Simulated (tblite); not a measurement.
**C2H7NSSi (charge +1): geometry relaxation (part 1 of 2)**

C2H7NSSi, charge +1, multiplicity 2, SMILES CC(=S)[SiH2][NH2+], computed with GFN2-xTB geometry optimisation, gas phase (tblite 0.8.0).

It belongs to a series of runs on one base structure; here: electron removed.

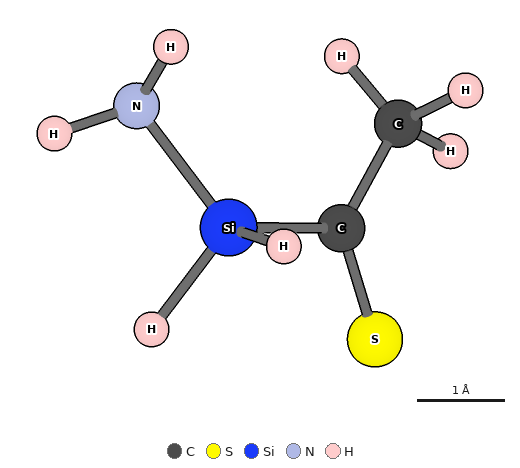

The starting structure (ball-and-stick view, seen at a tilt). Bond lengths as drawn: C–C 1.48 Å, C–H 1.08 to 1.13 Å, C–S 1.45 Å, C–Si 1.82 Å, H–N 1.05 to 1.06 Å, H–Si 1.45 to 1.50 Å and N–Si 1.77 Å.

The input:
```
{"job": {"kind": "relax", "xc": "GFN2-xTB", "basis": "xTB"}, "charge": 1, "multiplicity": 2}
C     -1.718900     0.421800     0.401300
C     -0.784700    -0.711900     0.236000
S     -1.275800    -2.053700     0.508300
Si     0.963900    -0.542200    -0.256100
N      1.743200     0.934200     0.339000
H     -1.393200     1.224600     1.052500
H     -2.091400     0.792800    -0.604200
H     -2.651100     0.011000     0.891500
H      1.744700    -1.670300     0.347400
H      1.035400    -0.732400    -1.693400
H      1.665100     1.627600    -0.451100
H      2.764200     0.697700     0.497000
```

The first line tells a small driver script what to run in tblite; the rest is the geometry in Å.

Hardware: 1 CPU thread, shared host.

Launch command:
```bash
OMP_NUM_THREADS=1 python <driver script> task.json out
```

Log:
```
step      E/eV     max force
  0    -414.18106   10.147
  1    -414.94807    4.407
  2    -415.22975    2.600
  3    -415.38155    1.854
  4    -415.44274    0.952
  5    -415.58887    0.777
  6    -415.62583    0.661
  7    -415.64918    0.317
  8    -415.66590    0.310
  9    -415.68319    0.455
 10    -415.70058    0.365
 11    -415.71215    0.272
 12    -415.72112    0.254
 13    -415.72831    0.300
 14    -415.73434    0.224
 15    -415.74014    0.164
 16    -415.74553    0.217
 17    -415.75150    0.299
 18    -415.75915    0.435
 19    -415.76764    0.332
 20    -415.77787    0.251
 21    -415.78225    0.188
 22    -415.78631    0.153
 23    -415.79017    0.202
 24    -415.79678    0.216
 25    -415.80285    0.244
 26    -415.80708    0.137
 27    -415.80940    0.118
 28    -415.81119    0.124
 29    -415.81348    0.151
 30    -415.81601    0.150
 31    -415.81805    0.144
 32    -415.81924    0.081
 33    -415.82016    0.087
 34    -415.82133    0.109
 35    -415.82288    0.150
 36    -415.82459    0.119
 37    -415.82588    0.107
 38    -415.82674    0.093
 39    -415.82734    0.054
 40    -415.82772    0.049
 41    -415.82794    0.037
 42    -415.82809    0.028
 43    -415.82826    0.039
 44    -415.82843    0.033
 45    -415.82859    0.034
 46    -415.82874    0.036
 47    -415.82890    0.039
 48    -415.82907    0.049
 49    -415.82920    0.025
 50    -415.82927    0.018
 51    -415.82931    0.019
 52    -415.82938    0.027
 53    -415.82947    0.036
 54    -415.82957    0.028
 55    -415.82964    0.023
 56    -415.82968    0.020
 57    -415.82974    0.020
 58    -415.82981    0.027
 59    -415.82990    0.021
 60    -415.82997    0.025
 61    -415.83003    0.025
 62    -415.83011    0.028
 63    -415.83022    0.041
 64    -415.83036    0.036
 65    -415.83050    0.033
 66    -415.83062    0.040
 67    -415.83075    0.040
 68    -415.83091    0.061
 69    -415.83112    0.047
 70    -415.83134    0.053
 71    -415.83151    0.041
 72    -415.83163    0.025
 73    -415.83170    0.021
 74    -415.83174    0.033
 75    -415.83176    0.007
```

Trajectory as extended XYZ (Å, eV, eV/Å), 40 of the 76 frames kept, from step=0 to step=75:
```
12
Properties=species:S:1:pos:R:3:forces:R:3 step=0 energy=-414.18106
C    -1.7189    0.4218    0.4013   -2.0400   0.3560  -0.3430
C    -0.7847   -0.7119    0.2360    0.3490   8.2120  -0.7840
S    -1.2758   -2.0537    0.5083   -2.8550  -9.5860   1.7100
Si    0.9639   -0.5422   -0.2561    4.3420   0.5530   0.0820
N     1.7432    0.9342    0.3390    0.4080  -1.0440  -1.8750
H    -1.3932    1.2246    1.0525    0.4470   0.2110  -0.3890
H    -2.0914    0.7928   -0.6042    0.7850  -0.0690   1.0390
H    -2.6511    0.0110    0.8915    0.7020   0.5020  -0.4160
H     1.7447   -1.6703    0.3474   -0.5770   0.3980  -0.0880
H     1.0354   -0.7324   -1.6934   -0.4120   0.0350  -0.2980
H     1.6651    1.6276   -0.4511    0.3660  -0.3910   1.4260
H     2.7642    0.6977    0.4970   -1.5150   0.8220  -0.0640
12
Properties=species:S:1:pos:R:3:forces:R:3 step=2 energy=-415.22975
C    -1.7658    0.4381    0.4006   -0.1470   0.1170   0.1420
C    -0.7966   -0.6325    0.2339   -1.2070  -2.2130   0.6350
S    -1.3065   -2.1766    0.5283    0.7950   1.1550  -0.3600
Si    1.0502   -0.5391   -0.2560    0.7170  -0.4930  -0.3080
N     1.7552    0.9127    0.2978    0.1410  -0.3770  -0.6430
H    -1.3845    1.2312    1.0407    0.1600   0.2860  -0.3680
H    -2.0757    0.7958   -0.5845    0.2000   0.3720   0.1090
H    -2.6407    0.0210    0.8836   -0.3950   0.1470   0.0700
H     1.7329   -1.6636    0.3472   -0.0620  -0.1670   0.2360
H     1.0257   -0.7312   -1.7012   -0.2930   0.0570  -0.2070
H     1.6737    1.6242   -0.4199    0.1880   0.4890   0.4400
H     2.7333    0.7192    0.4977   -0.0980   0.6260   0.2550
12
Properties=species:S:1:pos:R:3:forces:R:3 step=4 energy=-415.44274
C    -1.7756    0.4417    0.4064    0.1530  -0.2170   0.0430
C    -0.8383   -0.6827    0.2548   -0.0580   0.4180   0.0720
S    -1.2854   -2.1746    0.5208    0.0590  -0.9490   0.0440
Si    1.0843   -0.5606   -0.2719   -0.1710  -0.3750  -0.3470
N     1.7617    0.8955    0.2671    0.0240  -0.1610  -0.3040
H    -1.3760    1.2433    1.0234    0.1510   0.1250  -0.2400
H    -2.0648    0.8119   -0.5778    0.1560   0.2400   0.0360
H    -2.6569    0.0306    0.8858   -0.3590   0.2800   0.0840
H     1.7305   -1.6729    0.3594    0.0940  -0.3530   0.3400
H     1.0109   -0.7289   -1.7117   -0.2980  -0.0010  -0.2560
H     1.6821    1.6471   -0.3985    0.0490   0.5340   0.1920
H     2.7286    0.7489    0.5104    0.1990   0.4590   0.3380
12
Properties=species:S:1:pos:R:3:forces:R:3 step=6 energy=-415.62583
C    -1.7874    0.4346    0.4193    0.1090  -0.1140  -0.0580
C    -0.8868   -0.7116    0.2841    0.1630  -0.6410  -0.0110
S    -1.2564   -2.2590    0.5167    0.1450   0.5830  -0.0870
Si    1.1177   -0.6178   -0.3171   -0.1790   0.1570   0.1800
N     1.7816    0.8640    0.1968    0.3110   0.0390  -0.2420
H    -1.3520    1.2658    0.9805    0.0650  -0.2000   0.0120
H    -2.0361    0.8501   -0.5637    0.0660  -0.1100   0.0230
H    -2.7029    0.0717    0.8929   -0.0270   0.3530  -0.0070
H     1.7336   -1.7132    0.4032   -0.0270  -0.0150   0.0600
H     0.9647   -0.7274   -1.7509   -0.2480  -0.0780  -0.2450
H     1.6951    1.7152   -0.3492   -0.1840  -0.0720   0.1630
H     2.7300    0.8268    0.5554   -0.1940   0.0980   0.2110
12
Properties=species:S:1:pos:R:3:forces:R:3 step=8 energy=-415.66590
C    -1.7830    0.4243    0.4198    0.0920  -0.0430  -0.0470
C    -0.8910   -0.7371    0.2903    0.1560   0.2480  -0.1010
S    -1.2442   -2.2698    0.5135   -0.0820  -0.0960   0.0400
Si    1.1197   -0.6272   -0.3241   -0.0330   0.1120  -0.0220
N     1.8046    0.8552    0.1602    0.0670  -0.0900  -0.1240
H    -1.3397    1.2598    0.9681    0.1180  -0.2410   0.0920
H    -2.0225    0.8545   -0.5585    0.0700  -0.2030  -0.0580
H    -2.7179    0.1058    0.8944    0.1340   0.2060  -0.0480
H     1.7322   -1.7251    0.4196   -0.1030   0.1830  -0.0910
H     0.9349   -0.7313   -1.7737   -0.1750  -0.0470   0.1400
H     1.6876    1.7335   -0.3250   -0.2190  -0.0090  -0.0090
H     2.7206    0.8568    0.5835   -0.0260  -0.0200   0.2280
12
Properties=species:S:1:pos:R:3:forces:R:3 step=10 energy=-415.70058
C    -1.7677    0.4113    0.4142    0.0260   0.1240  -0.0060
C    -0.8736   -0.7459    0.2845   -0.0440   0.3280  -0.0270
S    -1.2405   -2.2709    0.5130   -0.1220  -0.3360   0.0730
Si    1.1078   -0.6217   -0.3268    0.0680  -0.0690  -0.1770
N     1.8330    0.8464    0.1232   -0.0340  -0.0240  -0.0130
H    -1.3190    1.2312    0.9697    0.2410  -0.0120   0.0980
H    -2.0065    0.8370   -0.5617    0.1060  -0.0980  -0.1770
H    -2.7167    0.1516    0.8916    0.1360  -0.1180  -0.0280
H     1.7223   -1.7175    0.4235   -0.0940   0.2120  -0.1290
H     0.8953   -0.7397   -1.7815   -0.1030   0.0110   0.2950
H     1.6590    1.7420   -0.3074   -0.1130   0.0090  -0.0250
H     2.7077    0.8754    0.6257   -0.0680  -0.0270   0.1160
12
Properties=species:S:1:pos:R:3:forces:R:3 step=12 energy=-415.72112
C    -1.7551    0.4112    0.4093    0.0590   0.1250  -0.0030
C    -0.8648   -0.7453    0.2797   -0.1810  -0.1580   0.0820
S    -1.2435   -2.2759    0.5153   -0.0260   0.0060   0.0160
Si    1.1021   -0.6175   -0.3348    0.0340   0.0140  -0.0400
N     1.8499    0.8413    0.1001   -0.0690   0.0530   0.0340
H    -1.2910    1.2113    0.9782    0.2130   0.1200  -0.0020
H    -1.9899    0.8184   -0.5750    0.1300   0.0330  -0.1200
H    -2.7060    0.1728    0.8879    0.0650  -0.2150  -0.0010
H     1.7107   -1.6990    0.4171    0.0260   0.0200  -0.0190
H     0.8638   -0.7449   -1.7701   -0.0910   0.0260   0.0380
H     1.6327    1.7438   -0.2981    0.0000  -0.0240   0.0170
H     2.6924    0.8831    0.6585   -0.1590  -0.0010  -0.0020
12
Properties=species:S:1:pos:R:3:forces:R:3 step=13 energy=-415.72831
C    -1.7502    0.4153    0.4079    0.0740   0.0520  -0.0050
C    -0.8687   -0.7478    0.2809   -0.1310  -0.2560   0.0850
S    -1.2454   -2.2806    0.5168   -0.0130   0.1170   0.0010
Si    1.1035   -0.6169   -0.3401   -0.0350   0.0590   0.0640
N     1.8531    0.8400    0.0925   -0.0670   0.0900   0.0580
H    -1.2751    1.2086    0.9806    0.1400   0.0990  -0.0630
H    -1.9804    0.8135   -0.5829    0.1290   0.0610  -0.0360
H    -2.7007    0.1735    0.8866    0.0650  -0.1490  -0.0090
H     1.7071   -1.6918    0.4143    0.0820  -0.0720   0.0360
H     0.8505   -0.7457   -1.7641   -0.0990   0.0220  -0.1200
H     1.6244    1.7448   -0.2941    0.0200  -0.0240   0.0140
H     2.6831    0.8864    0.6697   -0.1670   0.0010  -0.0250
12
Properties=species:S:1:pos:R:3:forces:R:3 step=15 energy=-415.74014
C    -1.7381    0.4227    0.4060    0.0820  -0.0990  -0.0070
C    -0.8823   -0.7611    0.2880    0.0880  -0.0820   0.0150
S    -1.2501   -2.2915    0.5203   -0.0720   0.0480   0.0220
Si    1.1055   -0.6158   -0.3472   -0.1150   0.0210   0.1000
N     1.8548    0.8407    0.0795   -0.0970   0.0820   0.0900
H    -1.2407    1.2092    0.9776   -0.0130  -0.0150  -0.1350
H    -1.9551    0.8105   -0.5955    0.1070   0.0550   0.1090
H    -2.6892    0.1708    0.8835    0.0950   0.0450  -0.0350
H     1.7060   -1.6861    0.4139    0.0990  -0.0910   0.0350
H     0.8199   -0.7454   -1.7633   -0.0700   0.0320  -0.1450
H     1.6117    1.7495   -0.2849    0.0110   0.0180  -0.0350
H     2.6587    0.8959    0.6902   -0.1150  -0.0140  -0.0140
12
Properties=species:S:1:pos:R:3:forces:R:3 step=17 energy=-415.75150
C    -1.7150    0.4218    0.4026    0.0740  -0.1300  -0.0080
C    -0.8863   -0.7808    0.2956    0.2460   0.1620  -0.0520
S    -1.2621   -2.3028    0.5267   -0.1330  -0.1480   0.0610
Si    1.0959   -0.6130   -0.3490   -0.0620  -0.1440  -0.0470
N     1.8491    0.8451    0.0679   -0.1120   0.0700   0.1410
H    -1.1995    1.2055    0.9642   -0.0750  -0.0710  -0.1000
H    -1.9160    0.8093   -0.6026    0.0610   0.0270   0.1140
H    -2.6685    0.1759    0.8772    0.0630   0.1520  -0.0250
H     1.7114   -1.6848    0.4157    0.0210   0.0450  -0.0780
H     0.7756   -0.7431   -1.7723    0.0280   0.0690   0.1150
H     1.5945    1.7587   -0.2764    0.0110   0.0000  -0.0630
H     2.6221    0.9075    0.7185   -0.1230  -0.0330  -0.0580
12
Properties=species:S:1:pos:R:3:forces:R:3 step=19 energy=-415.76764
C    -1.6817    0.4136    0.3967    0.0380  -0.0420  -0.0100
C    -0.8682   -0.7962    0.2987    0.1510   0.0630  -0.0250
S    -1.2881   -2.3077    0.5380   -0.0640  -0.1240   0.0520
Si    1.0739   -0.6098   -0.3443    0.1240  -0.1940  -0.1520
N     1.8204    0.8549    0.0767   -0.2880  -0.1630   0.0230
H    -1.1630    1.1985    0.9460    0.0000  -0.0120   0.0310
H    -1.8715    0.8087   -0.6037    0.0120   0.0070  -0.0230
H    -2.6351    0.1807    0.8681   -0.0620   0.1500   0.0270
H     1.7227   -1.6795    0.4079   -0.0400   0.1230  -0.1400
H     0.7369   -0.7344   -1.7739    0.0970   0.0860   0.2470
H     1.5773    1.7638   -0.2818    0.0100   0.0760  -0.0690
H     2.5776    0.9067    0.7398    0.0230   0.0320   0.0420
12
Properties=species:S:1:pos:R:3:forces:R:3 step=21 energy=-415.78225
C    -1.6550    0.4059    0.3923    0.0000   0.0520  -0.0030
C    -0.8474   -0.8083    0.3011   -0.1210  -0.1370   0.0430
S    -1.3130   -2.3122    0.5499    0.0710   0.0840   0.0100
Si    1.0646   -0.6185   -0.3465    0.1200  -0.0380  -0.0680
N     1.7732    0.8578    0.0950   -0.0680   0.0360   0.0940
H    -1.1386    1.1964    0.9326    0.0710  -0.0130   0.1110
H    -1.8380    0.8115   -0.6043   -0.0050  -0.0530  -0.0900
H    -2.6111    0.1865    0.8624   -0.0790   0.1220   0.0250
H     1.7331   -1.6709    0.3924    0.0470  -0.0410  -0.0440
H     0.7198   -0.7202   -1.7619    0.0650   0.0390  -0.0120
H     1.5699    1.7680   -0.2946    0.0030  -0.0930  -0.0110
H     2.5436    0.9033    0.7495   -0.1030   0.0420  -0.0550
12
Properties=species:S:1:pos:R:3:forces:R:3 step=23 energy=-415.79017
C    -1.6380    0.4065    0.3898   -0.0400   0.0340   0.0170
C    -0.8477   -0.8225    0.3073   -0.0690   0.0680  -0.0040
S    -1.3248   -2.3179    0.5595    0.0490  -0.0170   0.0300
Si    1.0700   -0.6270   -0.3545   -0.0190   0.0810   0.0560
N     1.7371    0.8607    0.1094    0.0270   0.0390   0.1030
H    -1.1128    1.1950    0.9302    0.0300  -0.0950   0.0620
H    -1.8127    0.8100   -0.6119    0.0050  -0.0870  -0.0030
H    -2.6000    0.1982    0.8598   -0.0010   0.1590  -0.0210
H     1.7437   -1.6695    0.3807    0.1060  -0.1460   0.0140
H     0.7089   -0.7082   -1.7568    0.0390   0.0030  -0.1980
H     1.5644    1.7667   -0.3017   -0.0540  -0.0730  -0.0460
H     2.5131    0.9073    0.7563   -0.0740   0.0340  -0.0090
12
Properties=species:S:1:pos:R:3:forces:R:3 step=25 energy=-415.80285
C    -1.6070    0.4071    0.3856   -0.0710   0.0110   0.0440
C    -0.8491   -0.8453    0.3166   -0.0150   0.2420  -0.0300
S    -1.3397   -2.3293    0.5796    0.0120  -0.1180   0.0510
Si    1.0754   -0.6372   -0.3667   -0.1220   0.0580   0.0830
N     1.6785    0.8669    0.1337    0.0290  -0.0450   0.0260
H    -1.0580    1.1766    0.9327   -0.0010  -0.0930  -0.0440
H    -1.7628    0.7950   -0.6271    0.0340  -0.0360   0.0930
H    -2.5817    0.2477    0.8531    0.0640   0.0670  -0.0540
H     1.7693   -1.6775    0.3598    0.0540  -0.0960  -0.0410
H     0.6848   -0.6877   -1.7653    0.0840  -0.0210  -0.1410
H     1.5420    1.7593   -0.3143   -0.1060   0.0030  -0.0940
H     2.4497    0.9236    0.7805    0.0390   0.0280   0.1080
12
Properties=species:S:1:pos:R:3:forces:R:3 step=27 energy=-415.80940
C    -1.6012    0.4082    0.3862   -0.0090   0.0110   0.0190
C    -0.8516   -0.8457    0.3181   -0.0240   0.0070   0.0150
S    -1.3385   -2.3324    0.5891    0.0340  -0.0030   0.0310
Si    1.0731   -0.6394   -0.3683   -0.0760  -0.0310   0.0160
N     1.6598    0.8682    0.1450    0.0360  -0.0560   0.0010
H    -1.0394    1.1614    0.9377    0.0300   0.0330  -0.0570
H    -1.7471    0.7839   -0.6299    0.0370   0.0690   0.0430
H    -2.5784    0.2794    0.8495   -0.0270  -0.0520   0.0010
H     1.7816   -1.6871    0.3474   -0.0350   0.0080  -0.1050
H     0.6869   -0.6814   -1.7771    0.1140  -0.0210   0.0210
H     1.5268    1.7509   -0.3241   -0.0800   0.0030  -0.0550
H     2.4292    0.9333    0.7946   -0.0020   0.0310   0.0710
12
Properties=species:S:1:pos:R:3:forces:R:3 step=29 energy=-415.81348
C    -1.6026    0.4104    0.3888    0.0300  -0.0060  -0.0060
C    -0.8562   -0.8422    0.3193    0.0120  -0.1480   0.0280
S    -1.3330   -2.3334    0.5952    0.0320   0.0730   0.0200
Si    1.0650   -0.6407   -0.3657    0.0280  -0.0040  -0.0220
N     1.6581    0.8664    0.1485    0.0250  -0.0240  -0.0190
H    -1.0320    1.1576    0.9362    0.0230   0.0890  -0.0070
H    -1.7407    0.7847   -0.6267    0.0070   0.1060  -0.0240
H    -2.5804    0.2875    0.8481   -0.0670  -0.0550   0.0370
H     1.7840   -1.6927    0.3342   -0.0600   0.0180  -0.0910
H     0.7008   -0.6818   -1.7830    0.0900  -0.0130   0.0790
H     1.5142    1.7440   -0.3321   -0.0210  -0.0670   0.0330
H     2.4241    0.9394    0.8054   -0.0980   0.0320  -0.0280
12
Properties=species:S:1:pos:R:3:forces:R:3 step=31 energy=-415.81805
C    -1.5983    0.4129    0.3913    0.0240  -0.0080  -0.0200
C    -0.8601   -0.8455    0.3238    0.0570  -0.0500  -0.0050
S    -1.3304   -2.3355    0.6078   -0.0050   0.0340   0.0310
Si    1.0577   -0.6439   -0.3644    0.0740   0.0250  -0.0210
N     1.6437    0.8637    0.1559    0.0170   0.0020  -0.0270
H    -1.0161    1.1597    0.9308   -0.0460   0.0280   0.0330
H    -1.7250    0.7941   -0.6242   -0.0280   0.0570  -0.0140
H    -2.5808    0.2927    0.8471    0.0270   0.0000   0.0110
H     1.7869   -1.6993    0.3089   -0.0280  -0.0520  -0.0150
H     0.7219   -0.6796   -1.7843    0.0240  -0.0120   0.0160
H     1.4971    1.7311   -0.3428    0.0110  -0.0490   0.0710
H     2.4045    0.9488    0.8183   -0.1280   0.0270  -0.0590
12
Properties=species:S:1:pos:R:3:forces:R:3 step=33 energy=-415.82016
C    -1.5916    0.4127    0.3909    0.0090   0.0130  -0.0150
C    -0.8577   -0.8508    0.3265    0.0310   0.0750  -0.0270
S    -1.3319   -2.3370    0.6174   -0.0120   0.0040   0.0350
Si    1.0595   -0.6469   -0.3665    0.0280  -0.0230  -0.0130
N     1.6294    0.8624    0.1594    0.0120  -0.0170  -0.0100
H    -1.0077    1.1611    0.9290   -0.0550  -0.0230   0.0370
H    -1.7145    0.8014   -0.6238   -0.0260   0.0010   0.0130
H    -2.5772    0.2994    0.8465    0.0850  -0.0070  -0.0180
H     1.7894   -1.7064    0.2950   -0.0040  -0.0770   0.0150
H     0.7306   -0.6767   -1.7847   -0.0020  -0.0160  -0.0410
H     1.4890    1.7240   -0.3453   -0.0210   0.0570   0.0000
H     2.3840    0.9562    0.8237   -0.0440   0.0140   0.0240
12
Properties=species:S:1:pos:R:3:forces:R:3 step=35 energy=-415.82288
C    -1.5813    0.4131    0.3883    0.0130   0.0350  -0.0040
C    -0.8522   -0.8546    0.3274   -0.0180   0.0820  -0.0270
S    -1.3322   -2.3369    0.6326    0.0080   0.0480   0.0210
Si    1.0646   -0.6533   -0.3719   -0.0080  -0.0750  -0.0250
N     1.6182    0.8593    0.1564    0.0060  -0.0230   0.0180
H    -0.9993    1.1584    0.9316   -0.0060  -0.0150   0.0370
H    -1.7025    0.8093   -0.6234   -0.0060  -0.0260   0.0030
H    -2.5665    0.3122    0.8443    0.0360  -0.0640  -0.0120
H     1.7902   -1.7228    0.2795    0.0020  -0.0500   0.0170
H     0.7372   -0.6762   -1.7905   -0.0050  -0.0150  -0.0410
H     1.4734    1.7201   -0.3443   -0.0490   0.1210  -0.0740
H     2.3517    0.9706    0.8382    0.0260  -0.0180   0.0860
12
Properties=species:S:1:pos:R:3:forces:R:3 step=37 energy=-415.82588
C    -1.5723    0.4176    0.3853    0.0070   0.0240   0.0140
C    -0.8469   -0.8510    0.3248    0.0020   0.0010  -0.0170
S    -1.3286   -2.3295    0.6500    0.0200   0.0820   0.0020
Si    1.0698   -0.6616   -0.3783    0.0090  -0.0410  -0.0240
N     1.6184    0.8550    0.1471   -0.0230   0.0200   0.0030
H    -0.9954    1.1566    0.9396    0.0440   0.0270   0.0220
H    -1.6959    0.8188   -0.6230    0.0170  -0.0110  -0.0170
H    -2.5536    0.3149    0.8421   -0.0750  -0.0750   0.0130
H     1.7856   -1.7450    0.2639    0.0060  -0.0050   0.0180
H     0.7480   -0.6815   -1.7989   -0.0060  -0.0060  -0.0220
H     1.4517    1.7203   -0.3436   -0.0180   0.0270  -0.0410
H     2.3203    0.9848    0.8592    0.0160  -0.0440   0.0490
```

Cost: the GFN2-xTB geometry optimisation behind this (12 atoms in its input) took 0.32 s of wall time on one thread of Arm Neoverse V2, with a peak memory of 0.18 GiB. The machine was shared, so the time is rough.
